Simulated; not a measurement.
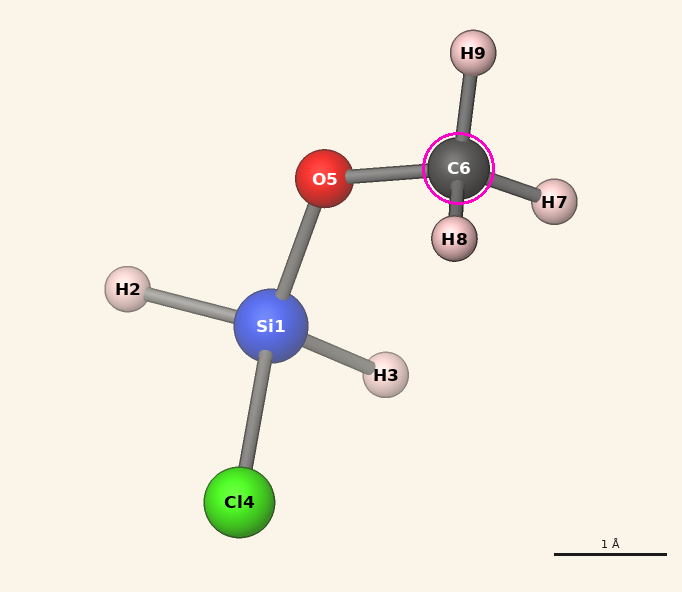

Orthographic view. Atoms fade into the background with distance from the viewer. The computed structure is the end point of a PBE0-D4/def2-TZVP optimisation.

### Name the neighbours of the circled atom.

The circled atom is C6; it is bonded to O5, H7, H8, H9.

### Of Si1 and Cl4, which is nearer the viewer?

Cl4; the bond to Si1 points away from the viewer, so it looks shorter than its 2.06 Å.

### Which atom is nearest the viewer?

H8, 1.6 Å in front of the mean position.

### What is the shortest path along bonds from the circled atom to Cl4?

C6–O5–Si1–Cl4, 3 bonds; through space the two are 3.60 Å apart.

Timing: the PBE0-D4/def2-TZVP relaxation behind this (9 atoms in its input) took 8.5 s on 8 threads of Arm Neoverse V2. The host was shared, and the program was a development build.
